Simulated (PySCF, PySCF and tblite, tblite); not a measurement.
**C₃H₄NO₃S₂−: a path driven as pyramidal inversion, and NMR exchange**

Aim: the barrier and rate of pyramidal inversion in C₃H₄NO₃S₂− (`C[S@@](=O)[C@@H](C#N)[S@@](=O)[O-]`), and what it does to NMR lines.

Computed with tblite 0.8.0 (tight binding) and PySCF 2.14.0 (DFT, with response routines of our own); each step states its level. Atoms count from 0 throughout.

## Step 1: The starting structure

13 atoms, charge -1, multiplicity 1; geometry from: force field or distance geometry start.

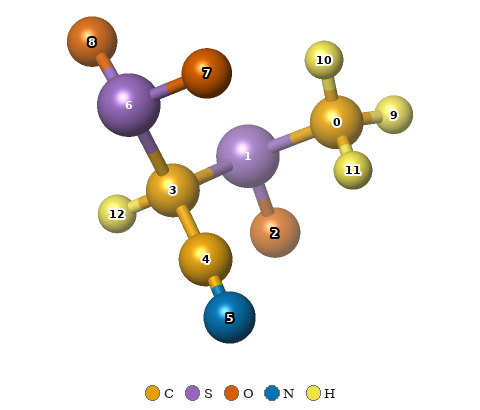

The starting geometry (carbon amber, sulfur purple, oxygen orange, nitrogen blue, hydrogen yellow), atoms numbered.

## Step 2: GFN2-xTB relaxation, start minimum

Job settings and geometry (Å):

```
{"job": {"xc": "GFN2-xTB", "basis": "xTB", "kind": "relax"}, "charge": -1, "multiplicity": 1}
C     -1.512700    -0.689200     0.210900
S     -0.557800    -0.221700    -1.246700
O     -1.305400     0.820500    -1.995200
C      0.875400     0.541900    -0.439800
C      0.541000     1.685300     0.417100
N      0.283700     2.638200     1.029400
S      1.979600    -0.580400     0.545400
O      1.097100    -1.040400     1.683500
O      2.323700    -1.652200    -0.465600
H     -2.533100    -0.944500    -0.123400
H     -1.100000    -1.574700     0.682300
H     -1.603200     0.132300     0.926700
H      1.507300     0.885500    -1.242300
```

Launch:

```bash
OMP_NUM_THREADS=1 python ens_run.py task.json out
```

One launch serves the whole session.

What it wrote:

```text
step      E/eV     max force
  0    -823.15144    3.166
  1    -823.41118    1.740
  2    -823.39352    5.404
  3    -823.51757    0.561
  4    -823.53501    0.468
  5    -823.56204    0.427
  6    -823.57103    0.375
  7    -823.58099    0.199
  8    -823.58485    0.147
  9    -823.58852    0.183
 10    -823.59293    0.184
 11    -823.59754    0.173
 12    -823.60101    0.171
 13    -823.60427    0.206
 14    -823.60833    0.228
 15    -823.61329    0.251
 16    -823.61886    0.234
 17    -823.62459    0.228
 18    -823.63033    0.278
 19    -823.63620    0.272
 20    -823.64132    0.174
 21    -823.64479    0.156
 22    -823.64757    0.180
 23    -823.65074    0.243
 24    -823.65433    0.215
 25    -823.65772    0.151
 26    -823.66048    0.151
 27    -823.66314    0.157
 28    -823.66640    0.158
 29    -823.67010    0.206
 30    -823.67359    0.208
 31    -823.67663    0.171
 32    -823.67969    0.176
 33    -823.68329    0.178
 34    -823.68771    0.321
 35    -823.69181    0.299
 36    -823.69546    0.131
 37    -823.69712    0.094
 38    -823.69866    0.127
 39    -823.70008    0.169
 40    -823.70182    0.151
 41    -823.70351    0.130
 42    -823.70507    0.114
 43    -823.70631    0.081
 44    -823.70731    0.087
 45    -823.70809    0.066
 46    -823.70868    0.073
 47    -823.70913    0.073
 48    -823.70976    0.067
 49    -823.71070    0.090
 50    -823.71196    0.100
 51    -823.71295    0.079
 52    -823.71346    0.053
 53    -823.71378    0.053
 54    -823.71426    0.065
 55    -823.71486    0.059
 56    -823.71532    0.048
 57    -823.71557    0.052
 58    -823.71576    0.035
 59    -823.71597    0.041
 60    -823.71616    0.030
 61    -823.71624    0.022
 62    -823.71628    0.014
 63    -823.71631    0.018
 64    -823.71635    0.019
 65    -823.71638    0.035
 66    -823.71640    0.029
 67    -823.71641    0.012
 68    -823.71642    0.014
 69    -823.71644    0.027
 70    -823.71647    0.033
 71    -823.71650    0.027
 72    -823.71652    0.017
 73    -823.71655    0.018
 74    -823.71657    0.020
 75    -823.71658    0.013
 76    -823.71658    0.004
 77    -823.71658    0.004
 78    -823.71658    0.006
 79    -823.71659    0.007
 80    -823.71659    0.004
 81    -823.71659    0.002
```

Relaxing gained 0.565 eV and moved the atoms by 0.37 Å on average (rms).

## Step 3: Relaxed scan, inversion

Job settings and geometry (Å):

```
{"job": {"xc": "GFN2-xTB", "basis": "xTB", "coordinate": [["t", [8, 3, 7, 6], 0.3333333333333333], ["t", [3, 7, 8, 6], 0.3333333333333333], ["t", [7, 8, 3, 6], 0.3333333333333333]], "kind": "drive"}, "charge": -1, "multiplicity": 1}
C     -1.467811    -0.521832     0.268414
S     -0.400766    -0.342255    -1.215024
O     -1.151196     0.543661    -2.133797
C      0.883829     0.681816    -0.395046
C      0.431428     1.661245     0.479255
N      0.063193     2.443017     1.246015
S      1.979308    -0.815493     0.450383
O      1.111338    -1.289302     1.545837
O      1.971687    -1.721928    -0.714248
H     -2.286531    -1.185632     0.007340
H     -0.847952    -0.957901     1.047722
H     -1.844166     0.451585     0.563551
H      1.553249     1.053504    -1.168130
```

What it wrote:

```text
point  coordinate     E/eV
  0     36.300     -823.60158
  1     28.200     -823.22588
  2     15.700     -822.61481
  3     -1.800     -822.31896
  4    -15.800     -822.74845
  5    -27.000     -823.25370
  6    -35.000     -823.54779
  7    -41.200     -823.61271
```

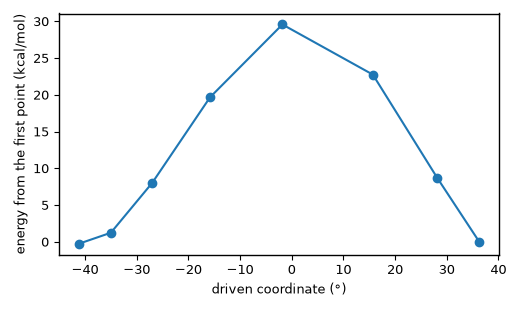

Energy along the scan.

## Step 4: Nudged elastic band, leg 1

The job, as its differences from that of step 3:

```diff
@@ -1,2 +1,2 @@
-{"job": {"xc": "GFN2-xTB", "basis": "xTB", "coordinate": [["t", [8, 3, 7, 6], 0.3333333333333333], ["t", [3, 7, 8, 6], 0.3333333333333333], ["t", [7, 8, 3, 6], 0.3333333333333333]], "kind": "drive"}, "charge": -1, "multiplicity": 1}
+{"job": {"xc": "GFN2-xTB", "basis": "xTB", "kind": "neb"}, "charge": -1, "multiplicity": 1}
 C     -1.467811    -0.521832     0.268414
```

What it wrote:

```text
image   E - E0 / eV
  0       0.0000
  1       0.0141
  2       3.9182
  3      11.1772
  4       0.9016
  5       0.1475
  6       0.0989
```

The run did not converge, so its numbers are no properties of the molecule.

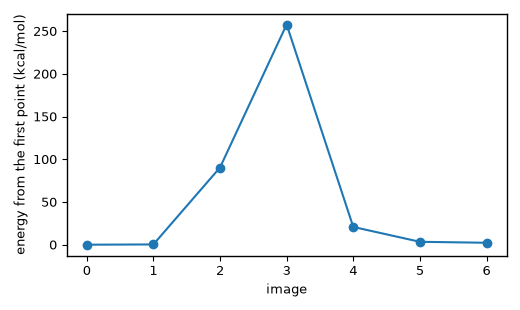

Energy along the band.

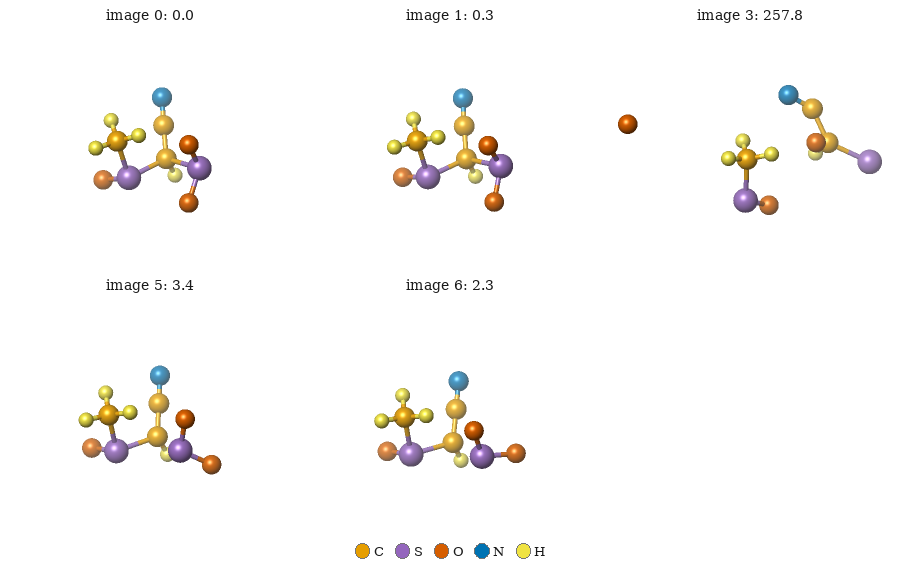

Images along the band, with energies in kcal/mol.

## Step 5: Saddle search, leg 1

Job settings and geometry (Å):

```
{"job": {"xc": "GFN2-xTB", "basis": "xTB", "kind": "saddle"}, "charge": -1, "multiplicity": 1}
C     -1.484972    -0.402618     0.360650
S     -0.446996    -0.247145    -1.159387
O     -1.383288     0.215136    -2.218853
C      0.619468     1.036083    -0.619582
C      0.273148     1.999934     0.267759
N     -0.030092     2.783699     1.076882
S      1.689938    -1.320515     0.369444
O      1.205271    -2.366329     1.263996
O      3.065177    -1.514371    -0.058653
H     -2.453017    -0.792000     0.060275
H     -0.976569    -1.077418     1.040815
H     -1.601601     0.572195     0.816856
H      1.523535     1.113351    -1.200203
```

What it wrote:

```text
step      E/eV     max force
  0    -822.31896   1.0082
  1    -822.41527   0.8425
  2    -822.48224   1.1093
  3    -822.54973   1.4805
  4    -822.65946   1.3650
  5    -822.75000   1.3191
  6    -822.77842   0.9255
  7    -822.75983   0.8418
  8    -822.72247   0.8102
  9    -822.68662   1.0029
 10    -822.69333   1.2637
 11    -822.60827   0.3960
 12    -822.55023   0.4008
 13    -822.49809   0.5179
 14    -822.45222   0.4859
 15    -822.40070   0.2701
 16    -822.37170   0.1995
 17    -822.33431   0.2127
 18    -822.31500   0.4233
 19    -822.32888   0.2135
 20    -822.31638   0.1415
 21    -822.30451   0.1268
 22    -822.28705   0.1547
 23    -822.27305   0.1479
 24    -822.25943   0.1984
 25    -822.24786   0.3062
 26    -822.25290   0.3593
 27    -822.27549   0.3026
 28    -822.28783   0.3267
 29    -822.30373   0.5162
 30    -822.32411   0.6114
 31    -822.34524   0.3326
 32    -822.36373   0.3100
 33    -822.38010   0.3509
 34    -822.39323   0.4043
 35    -822.39935   0.2727
 36    -822.40378   0.1406
 37    -822.40413   0.0239
 38    -822.40418   0.0051
 39    -822.40282   0.1883
 40    -822.40420   0.0173
 41    -822.40421   0.0024
lowest wavenumbers (cm-1): -133.1 34.8 67.4 89.1 110.9 134.1
```

Point group C1; 1 imaginary mode, 133i cm⁻¹, carried by S1, S6, O2, O7. It was not shown to link both ends.

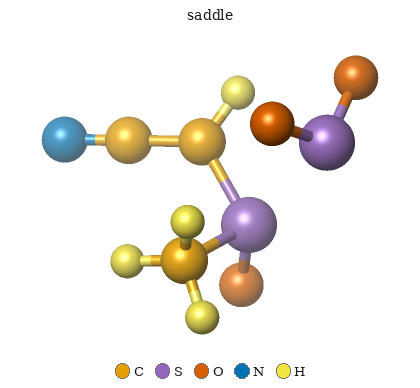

The saddle point.

## Step 6: Shieldings, start: revPBE/pcSseg-1 in chloroform

Job settings and geometry (Å):

```
{"job": {"kind": "nmr", "xc": "revPBE", "basis": "pcSseg-1", "solvent": "chloroform", "pop": false}, "charge": -1, "multiplicity": 1}
C     -1.467811    -0.521832     0.268414
S     -0.400766    -0.342255    -1.215024
O     -1.151196     0.543661    -2.133797
C      0.883829     0.681816    -0.395046
C      0.431428     1.661245     0.479255
N      0.063193     2.443017     1.246015
S      1.979308    -0.815493     0.450383
O      1.111338    -1.289302     1.545837
O      1.971687    -1.721928    -0.714248
H     -2.286531    -1.185632     0.007340
H     -0.847952    -0.957901     1.047722
H     -1.844166     0.451585     0.563551
H      1.553249     1.053504    -1.168130
```

What it wrote:

```text
coarse grid: 13312 points
cycle   1  E = -1192.6456037028  dE =  1.827e+00  |g| = 1.604e+00  |ddm| = 4.057e+00
cycle   2  E = -1188.7742052661  dE =  3.871e+00  |g| = 4.384e+00  |ddm| = 7.712e+00
cycle   3  E = -1192.9536525002  dE = -4.179e+00  |g| = 8.079e-01  |ddm| = 7.198e+00
cycle   4  E = -1193.0904570931  dE = -1.368e-01  |g| = 3.693e-01  |ddm| = 1.321e+00
cycle   5  E = -1193.1128154303  dE = -2.236e-02  |g| = 1.792e-01  |ddm| = 4.441e-01
cycle   6  E = -1193.1182418962  dE = -5.426e-03  |g| = 7.717e-02  |ddm| = 1.959e-01
cycle   7  E = -1193.1194485470  dE = -1.207e-03  |g| = 2.667e-02  |ddm| = 8.150e-02
cycle   8  E = -1193.1195621284  dE = -1.136e-04  |g| = 1.198e-02  |ddm| = 2.823e-02
cycle   9  E = -1193.1195929939  dE = -3.087e-05  |g| = 3.364e-03  |ddm| = 1.516e-02
cycle  10  E = -1193.1195944484  dE = -1.454e-06  |g| = 1.940e-03  |ddm| = 5.814e-03
final grid: 123224 points
cycle  11  E = -1193.2372362983  dE =  4.695e-05  |g| = 2.570e-02  |ddm| = 5.577e-02
cycle  12  E = -1193.2363175370  dE =  9.188e-04  |g| = 6.866e-02  |ddm| = 1.125e-01
cycle  13  E = -1193.2373710845  dE = -1.054e-03  |g| = 6.987e-03  |ddm| = 8.609e-02
cycle  14  E = -1193.2373807813  dE = -9.697e-06  |g| = 2.148e-03  |ddm| = 7.997e-03
cycle  15  E = -1193.2373816938  dE = -9.125e-07  |g| = 8.787e-04  |ddm| = 2.153e-03
cycle  16  E = -1193.2373818740  dE = -1.802e-07  |g| = 1.843e-04  |ddm| = 9.847e-04
cycle  17  E = -1193.2373818800  dE = -6.009e-09  |g| = 8.714e-05  |ddm| = 2.535e-04
cycle  18  E = -1193.2373818814  dE = -1.424e-09  |g| = 2.297e-05  |ddm| = 1.079e-04
cycle  19  E = -1193.2373818815  dE = -1.119e-10  |g| = 5.339e-06  |ddm| = 3.182e-05
converged SCF energy = -1193.2373818815

GIAO shielding tensors (ppm)
atom      isotropic    diamagn.    paramagn.     s11        s22        s33       span
  0 C      132.638     256.315    -123.677     91.757    128.504    177.652     85.896
  1 S      130.580    1053.136    -922.556   -118.193     54.030    455.904    574.098
  2 O      254.346     398.760    -144.414     52.581    229.992    480.465    427.884
  3 C      106.922     263.379    -156.457     73.324    109.294    138.149     64.825
  4 C       59.926     258.846    -198.920    -42.823    -42.193    264.794    307.617
  5 N      -27.784     345.215    -372.999   -176.989   -131.244    224.880    401.870
  6 S      -26.454    1050.592   -1077.046   -185.998    -14.656    121.291    307.289
  7 O       49.719     403.168    -353.449    -54.099     33.063    170.192    224.291
  8 O       15.622     404.847    -389.225    -91.579     -6.543    144.989    236.568
  9 H       28.869      30.655      -1.786     26.674     26.857     33.077      6.403
 10 H       28.000      31.938      -3.938     23.864     26.087     34.049     10.185
 11 H       29.090      33.105      -4.014     25.517     29.358     32.396      6.879
 12 H       27.633      32.385      -4.752     25.043     28.394     29.463      4.420
```

It took 24 s on 1 thread of Intel Xeon at 2.80GHz, shared host; peak memory 0.76 GiB.

Key values: HOMO -3.68 eV, LUMO -0.40 eV.

## Step 7: Shieldings, saddle of leg 1: revPBE/pcSseg-1 in chloroform

Job settings and geometry (Å):

```
{"job": {"kind": "nmr", "xc": "revPBE", "basis": "pcSseg-1", "solvent": "chloroform", "pop": false}, "charge": -1, "multiplicity": 1}
C     -1.437409    -0.494201     0.419055
S     -0.301114    -0.211955    -1.017227
O     -1.239523     0.296894    -2.060183
C      0.693335     1.021295    -0.334876
C      0.195412     2.202327     0.118327
N     -0.252156     3.176433     0.571727
S      1.471096    -1.925069    -0.072023
O      1.289771    -1.876826     1.374454
O      2.768772    -1.460135    -0.538938
H     -2.226768    -1.167687     0.099999
H     -0.859384    -0.918402     1.231061
H     -1.850013     0.469024     0.698527
H      1.747980     0.888301    -0.489902
```

What it wrote:

```text
coarse grid: 13312 points
cycle   1  E = -1192.6278086197  dE =  1.835e+00  |g| = 1.570e+00  |ddm| = 4.109e+00
cycle   2  E = -1189.4730508666  dE =  3.155e+00  |g| = 3.969e+00  |ddm| = 6.395e+00
cycle   3  E = -1192.8801777270  dE = -3.407e+00  |g| = 9.788e-01  |ddm| = 5.932e+00
cycle   4  E = -1193.0763285653  dE = -1.962e-01  |g| = 3.442e-01  |ddm| = 1.432e+00
cycle   5  E = -1193.0946213337  dE = -1.829e-02  |g| = 1.612e-01  |ddm| = 5.142e-01
cycle   6  E = -1193.0994605780  dE = -4.839e-03  |g| = 7.246e-02  |ddm| = 2.678e-01
cycle   7  E = -1193.1007785082  dE = -1.318e-03  |g| = 3.032e-02  |ddm| = 1.483e-01
cycle   8  E = -1193.1009839524  dE = -2.054e-04  |g| = 1.382e-02  |ddm| = 4.584e-02
cycle   9  E = -1193.1010122302  dE = -2.828e-05  |g| = 7.450e-03  |ddm| = 1.543e-02
cycle  10  E = -1193.1010232356  dE = -1.101e-05  |g| = 2.749e-03  |ddm| = 1.149e-02
cycle  11  E = -1193.1010250176  dE = -1.782e-06  |g| = 1.154e-03  |ddm| = 4.427e-03
final grid: 123224 points
cycle  12  E = -1193.2189073006  dE =  3.270e-05  |g| = 2.310e-02  |ddm| = 5.661e-02
cycle  13  E = -1193.2181249508  dE =  7.823e-04  |g| = 6.025e-02  |ddm| = 1.109e-01
cycle  14  E = -1193.2190223379  dE = -8.974e-04  |g| = 7.003e-03  |ddm| = 8.621e-02
cycle  15  E = -1193.2190323022  dE = -9.964e-06  |g| = 2.117e-03  |ddm| = 7.222e-03
cycle  16  E = -1193.2190331561  dE = -8.539e-07  |g| = 1.102e-03  |ddm| = 2.857e-03
cycle  17  E = -1193.2190334107  dE = -2.545e-07  |g| = 1.982e-04  |ddm| = 1.031e-03
cycle  18  E = -1193.2190334144  dE = -3.687e-09  |g| = 1.414e-04  |ddm| = 3.639e-04
cycle  19  E = -1193.2190334188  dE = -4.414e-09  |g| = 4.085e-05  |ddm| = 2.245e-04
cycle  20  E = -1193.2190334191  dE = -3.163e-10  |g| = 1.774e-05  |ddm| = 6.167e-05
converged SCF energy = -1193.2190334191

GIAO shielding tensors (ppm)
atom      isotropic    diamagn.    paramagn.     s11        s22        s33       span
  0 C      139.896     254.905    -115.008     97.719    139.443    182.527     84.808
  1 S      182.864    1052.323    -869.458     30.904     86.675    431.015    400.111
  2 O      135.330     400.224    -264.895    -51.755    181.063    276.681    328.437
  3 C      136.838     264.765    -127.927     92.197    148.544    169.774     77.576
  4 C       52.513     256.439    -203.926    -54.228    -47.497    259.264    313.492
  5 N      -32.181     347.200    -379.381   -197.821    -55.252    156.531    354.352
  6 S     -195.322    1051.806   -1247.127   -496.643    -97.265      7.943    504.587
  7 O     -186.080     403.522    -589.602   -536.009   -133.799    111.569    647.578
  8 O     -159.818     402.436    -562.255   -461.255   -146.587    128.387    589.643
  9 H       29.649      30.928      -1.279     26.539     27.492     34.916      8.376
 10 H       28.490      32.391      -3.901     23.612     27.889     33.968     10.356
 11 H       28.441      32.819      -4.378     25.325     29.311     30.688      5.363
 12 H       28.464      32.952      -4.488     23.744     30.440     31.207      7.463
```

Run time: 23 s. Hardware: 1 thread of Intel Xeon at 2.80GHz, shared host; peak memory 0.77 GiB.

This run: HOMO -3.72 eV, LUMO -2.21 eV.

## Step 8: Shieldings, end: revPBE/pcSseg-1 in chloroform

Job settings and geometry (Å):

```
{"job": {"kind": "nmr", "xc": "revPBE", "basis": "pcSseg-1", "solvent": "chloroform", "pop": false}, "charge": -1, "multiplicity": 1}
C     -1.604387    -0.444900     0.304636
S     -0.739381    -0.270745    -1.301706
O     -1.468800     0.777334    -2.051138
C      0.795456     0.459261    -0.613853
C      0.591507     1.454221     0.337071
N      0.403828     2.235317     1.165475
S      1.766877    -1.232681     0.079228
O      0.984229    -1.597181     1.276542
O      3.101482    -0.704305     0.389394
H     -2.521404    -1.001528     0.136854
H     -0.928710    -0.990612     0.959922
H     -1.821716     0.541643     0.699967
H      1.442271     0.760336    -1.434505
```

What it wrote:

```text
coarse grid: 13312 points
cycle   1  E = -1192.6463682744  dE =  1.809e+00  |g| = 1.606e+00  |ddm| = 4.097e+00
cycle   2  E = -1188.7413815939  dE =  3.905e+00  |g| = 4.443e+00  |ddm| = 7.714e+00
cycle   3  E = -1192.9622195084  dE = -4.221e+00  |g| = 7.926e-01  |ddm| = 7.261e+00
cycle   4  E = -1193.0869539846  dE = -1.247e-01  |g| = 4.055e-01  |ddm| = 1.404e+00
cycle   5  E = -1193.1154310666  dE = -2.848e-02  |g| = 1.863e-01  |ddm| = 4.811e-01
cycle   6  E = -1193.1212897301  dE = -5.859e-03  |g| = 7.948e-02  |ddm| = 1.926e-01
cycle   7  E = -1193.1225776957  dE = -1.288e-03  |g| = 2.667e-02  |ddm| = 8.532e-02
cycle   8  E = -1193.1226972211  dE = -1.195e-04  |g| = 1.094e-02  |ddm| = 2.893e-02
cycle   9  E = -1193.1227220537  dE = -2.483e-05  |g| = 3.482e-03  |ddm| = 1.513e-02
cycle  10  E = -1193.1227237000  dE = -1.646e-06  |g| = 1.895e-03  |ddm| = 6.132e-03
final grid: 123224 points
cycle  11  E = -1193.2401907735  dE =  3.466e-05  |g| = 2.541e-02  |ddm| = 5.645e-02
cycle  12  E = -1193.2392964194  dE =  8.944e-04  |g| = 6.732e-02  |ddm| = 1.180e-01
cycle  13  E = -1193.2403228893  dE = -1.026e-03  |g| = 7.565e-03  |ddm| = 9.085e-02
cycle  14  E = -1193.2403345303  dE = -1.164e-05  |g| = 2.215e-03  |ddm| = 8.743e-03
cycle  15  E = -1193.2403354883  dE = -9.580e-07  |g| = 9.038e-04  |ddm| = 2.199e-03
cycle  16  E = -1193.2403356780  dE = -1.898e-07  |g| = 2.043e-04  |ddm| = 1.086e-03
cycle  17  E = -1193.2403356857  dE = -7.656e-09  |g| = 8.766e-05  |ddm| = 3.010e-04
cycle  18  E = -1193.2403356872  dE = -1.538e-09  |g| = 2.593e-05  |ddm| = 1.133e-04
cycle  19  E = -1193.2403356874  dE = -1.164e-10  |g| = 9.424e-06  |ddm| = 3.012e-05
converged SCF energy = -1193.2403356874

GIAO shielding tensors (ppm)
atom      isotropic    diamagn.    paramagn.     s11        s22        s33       span
  0 C      141.946     255.798    -113.852    111.449    132.082    182.307     70.858
  1 S      161.473    1052.336    -890.863    -49.737     70.862    463.294    513.032
  2 O      253.219     398.095    -144.876     62.776    256.297    440.585    377.809
  3 C      102.711     263.727    -161.016     56.011    111.644    140.477     84.465
  4 C       61.585     258.877    -197.291    -40.583    -38.366    263.706    304.289
  5 N      -31.381     345.335    -376.716   -179.143   -146.158    231.158    410.301
  6 S      -56.915    1049.563   -1106.478   -256.947      3.551     82.651    339.597
  7 O       26.895     403.453    -376.558    -99.481     26.186    153.981    253.462
  8 O       29.281     400.333    -371.052    -64.619     -0.556    153.019    217.638
  9 H       29.323      29.868      -0.545     26.644     27.445     33.879      7.235
 10 H       27.065      31.326      -4.261     21.112     25.461     34.622     13.509
 11 H       29.308      32.735      -3.427     25.797     29.672     32.454      6.657
 12 H       27.637      32.733      -5.095     26.090     28.192     28.629      2.538
```

It took 25 s on 1 thread of Intel Xeon at 2.80GHz, shared host; peak memory 0.87 GiB.

In short: HOMO -3.79 eV, LUMO -0.47 eV.

[end of part 1 of 2]
